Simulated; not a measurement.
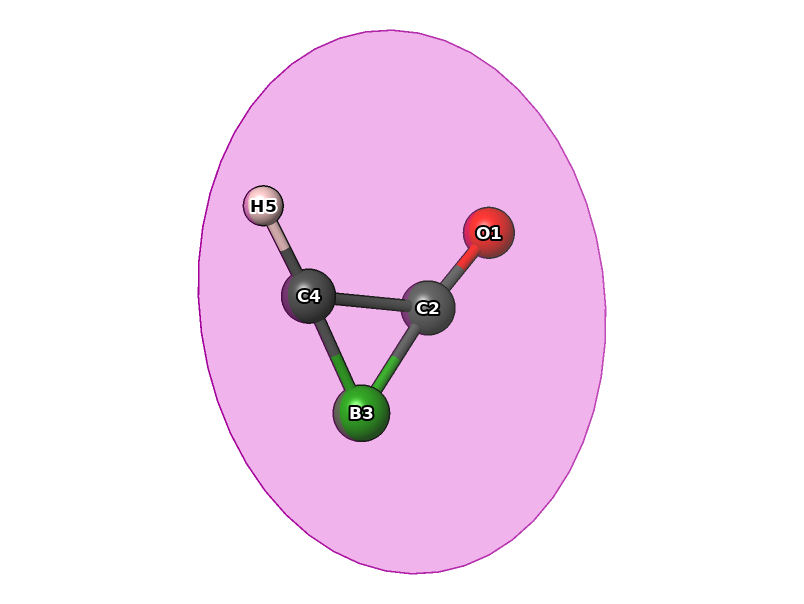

A disc through the centre of mass is drawn in. Distant atoms are faded towards the background colour. The geometry was computed by an optimisation with PBE0-D4/def2-TZVP. No frequency run is at hand to confirm it as a minimum.

**Is the plane of the disc a mirror plane of the structure?**

Yes. The reflection leaves O1, C2, B3, C4, H5 in place. The point group is Cs.

Run time: the PBE0-D4/def2-TZVP run behind this (5 atoms in its input) took 16 s (wall time) on 2 threads of Arm Neoverse V2. The host was shared with other jobs. The program was a development build.
